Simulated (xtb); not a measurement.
# One shape, several levels: singlet CH4BNO

Aim: a comparison of 3 runs (GFN2-xTB, GFN0-xTB, GFN1-xTB) of singlet CH4BNO. 

The results are computed with xtb 6.7.1.

1 further run of the same task is left out (set aside as unsound or not needed).

### 1 The structure to begin with

CH4BNO has 8 atoms, charge 0, and is taken as a singlet. As SMILES of the parent species, `[BH2-]NC=O`. The shape is that of a GFN2-xTB optimisation. This is one conformer, not always the lowest. That shape belongs to the parent species and isn't relaxed for this state.

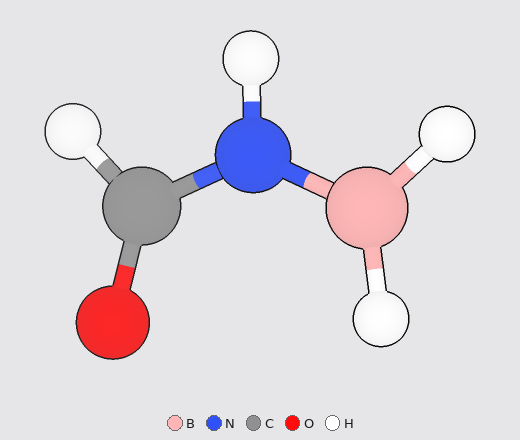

Viewed from a chosen angle; boron pink, nitrogen blue, carbon grey, oxygen red, hydrogen white.

### 2 Energy and forces at GFN2-xTB (run 1)

The input, .CHRG:

```
0
```

The input, .UHF:

```
0
```

The input, geom.xyz:

```xyz
8

B     -0.37884     1.19373    -0.38498
N      0.37368     0.07806     0.07721
C      0.06552    -1.23920     0.32834
O     -1.05798    -1.80617     0.18911
H      0.22035     2.22519    -0.51060
H     -1.52377     1.10557    -0.65576
H      1.35086     0.26402     0.26859
H      0.95019    -1.82120     0.68807
```

The run is started by

```sh
$ xtb geom.xyz --grad --json > out.txt 2> xtb.err
```

The log of the run:

```text
* xtb version 6.7.1
[...]
          :  # basis functions                  20          :
[...]
          :  # electrons                        22          :
[...]
          :  Hamiltonian                  GFN2-xTB          :
[...]
          :  net charge                          0          :
          :  unpaired electrons                  0          :
[...]
   *** convergence criteria satisfied after 12 iterations ***
[...]
         ::                     SUMMARY                     ::
         :::::::::::::::::::::::::::::::::::::::::::::::::::::
         :: total energy             -12.410809772171 Eh    ::
         :: gradient norm              0.120518329559 Eh/a0 ::
         :: HOMO-LUMO gap              3.554918478554 eV    ::
         ::.................................................::
         :: SCC energy               -12.522577680538 Eh    ::
         :: -> isotropic ES            0.050173419612 Eh    ::
         :: -> anisotropic ES          0.006663061246 Eh    ::
         :: -> anisotropic XC          0.002631573351 Eh    ::
         :: -> dispersion             -0.003094893997 Eh    ::
         :: repulsion energy           0.111767908367 Eh    ::
         :: add. restraining           0.000000000000 Eh    ::
         :: total charge               0.000000000000 e     ::
         :::::::::::::::::::::::::::::::::::::::::::::::::::::
[...]
        11        2.0000           -0.4172466             -11.3539 (HOMO)
        12                         -0.2866057              -7.7989 (LUMO)
[...]
          | TOTAL ENERGY              -12.410809772171 Eh   |
          | GRADIENT NORM               0.120518329559 Eh/α |
          | HOMO-LUMO GAP               3.554918478554 eV   |
           -------------------------------------------------
[...]
```

Standard error:

```text
normal termination of xtb
```

Run time: 0.038 s. Hardware: 1 thread of Intel Xeon Platinum 8488C (Sapphire Rapids), shared host.

### 3 Energy and gradient at GFN0-xTB (run 2)

.CHRG is that of step 2.

.UHF is that of step 2.

The input, input.xyz:

```xyz
8
CH4BNO
B     -0.37884     1.19373    -0.38498
N      0.37368     0.07806     0.07721
C      0.06552    -1.23920     0.32834
O     -1.05798    -1.80617     0.18911
H      0.22035     2.22519    -0.51060
H     -1.52377     1.10557    -0.65576
H      1.35086     0.26402     0.26859
H      0.95019    -1.82120     0.68807
```

The run is started by

```sh
$ xtb input.xyz --grad --gfn0 --parallel 1 > xtb.out
```

The log of the run:

```text
* xtb version 6.7.1
[...]
          :  # basis functions                  24          :
[...]
          :  # electrons                        22          :
[...]
 Zeroth order Hamiltonian       ...        0 min,  0.000 sec ( 11.125%)
[...]
         ::                     SUMMARY                     ::
         :::::::::::::::::::::::::::::::::::::::::::::::::::::
         :: total energy             -11.918012582158 Eh    ::
         :: gradient norm              0.107427345718 Eh/a0 ::
         :: HOMO-LUMO gap              3.688879632425 eV    ::
         ::.................................................::
         :: H0 energy                -11.925538044050 Eh    ::
         :: repulsion energy           0.119864256538 Eh    ::
         :: electrostat energy        -0.075825763073 Eh    ::
         :: -> Gsolv                   0.000000000000 Eh    ::
         ::    -> Gsasa                0.000000000000 Eh    ::
         ::    -> Gshift               0.000000000000 Eh    ::
         :: dispersion energy         -0.001398789386 Eh    ::
         :: short-range corr.         -0.035114242187 Eh    ::
         :: add. restraining           0.000000000000 Eh    ::
         :: total charge              -0.000000000000 e     ::
         :::::::::::::::::::::::::::::::::::::::::::::::::::::
[...]
        11        2.0000           -0.4179041             -11.3718 (HOMO)
        12                         -0.2823403              -7.6829 (LUMO)
[...]
          | TOTAL ENERGY              -11.918012582158 Eh   |
          | GRADIENT NORM               0.107427345718 Eh/α |
          | HOMO-LUMO GAP               3.688879632425 eV   |
           -------------------------------------------------
[...]
```

Standard error:

```text
normal termination of xtb
```

It took 0.038 s on 1 thread of Intel Xeon Platinum 8488C (Sapphire Rapids), shared host.

### 4 Energy and forces at GFN1-xTB (run 3)

The input, input.inp:

```
$chrg 0
$spin 0
$end
```

The input, in.coord:

```
$coord angs
    -0.3788400     1.1937300    -0.3849800  B
     0.3736800     0.0780600     0.0772100  N
     0.0655200    -1.2392000     0.3283400  C
    -1.0579800    -1.8061700     0.1891100  O
     0.2203500     2.2251900    -0.5106000  H
    -1.5237700     1.1055700    -0.6557600  H
     1.3508600     0.2640200     0.2685900  H
     0.9501900    -1.8212000     0.6880700  H
$end
```

The run is started by

```sh
$ xtb --input input.inp --gfn 1 --grad -P 1 -- in.coord > run.log
```

The log of the run:

```text
* xtb version 6.7.1
[...]
          :  # basis functions                  24          :
[...]
          :  # electrons                        22          :
[...]
          :  Hamiltonian                  GFN1-xTB          :
[...]
          :  net charge                          0          :
          :  unpaired electrons                  0          :
[...]
   *** convergence criteria satisfied after 11 iterations ***
[...]
         ::                     SUMMARY                     ::
         :::::::::::::::::::::::::::::::::::::::::::::::::::::
         :: total energy             -13.545429290025 Eh    ::
         :: gradient norm              0.120292267381 Eh/a0 ::
         :: HOMO-LUMO gap              4.040252137913 eV    ::
         ::.................................................::
         :: SCC energy               -13.663514975952 Eh    ::
         :: -> electrostatic           0.067380996642 Eh    ::
         :: repulsion energy           0.119907294360 Eh    ::
         :: dispersion energy         -0.001821608433 Eh    ::
         :: halogen bond corr.         0.000000000000 Eh    ::
         :: add. restraining           0.000000000000 Eh    ::
         :: total charge               0.000000000000 e     ::
         :::::::::::::::::::::::::::::::::::::::::::::::::::::
[...]
        11        2.0000           -0.4566374             -12.4257 (HOMO)
        12                         -0.3081609              -8.3855 (LUMO)
[...]
          | TOTAL ENERGY              -13.545429290025 Eh   |
          | GRADIENT NORM               0.120292267381 Eh/α |
          | HOMO-LUMO GAP               4.040252137913 eV   |
           -------------------------------------------------
[...]
```

Standard error:

```text
normal termination of xtb
```

It took 0.034 s on 1 thread of Intel Xeon Platinum 8488C (Sapphire Rapids), shared host.

### 5 Overview of the runs

| run | level | energy (Eh) | dipole moment (D) | HOMO energy (eV) | LUMO energy (eV) | wall time |
| --- | --- | --- | --- | --- | --- | --- |
| 1 | GFN2-xTB | -12.410810 | 4.27 | -11.35 | -7.80 | 0.038 s |
| 2 | GFN0-xTB | -11.918013 | 4.86 | -11.37 | -7.68 | 0.038 s |
| 3 | GFN1-xTB | -13.545429 | 5.34 | -12.43 | -8.39 | 0.034 s |

### 6 Results

```
                       quantity         value
            run 3: total energy  -13.54543 Eh
           run 3: dipole moment        5.34 D
             run 3: HOMO energy     -12.43 eV
             run 3: LUMO energy      -8.39 eV
           run 3: HOMO–LUMO gap       4.04 eV
       run 3: dispersion energy  -4.78 kJ/mol
run 3: largest force on an atom    4.546 eV/Å
```

**Reading.** The dipole moment (its size) runs from 4.27 D (GFN2-xTB) to 5.34 D (GFN1-xTB). The HOMO–LUMO gap runs from 3.55 eV (GFN2-xTB) to 4.04 eV (GFN1-xTB). Force-field and semi-empirical energies have zeros of their own, so their totals don't compare. All runs together took 0.11 s, the longest 0.038 s.
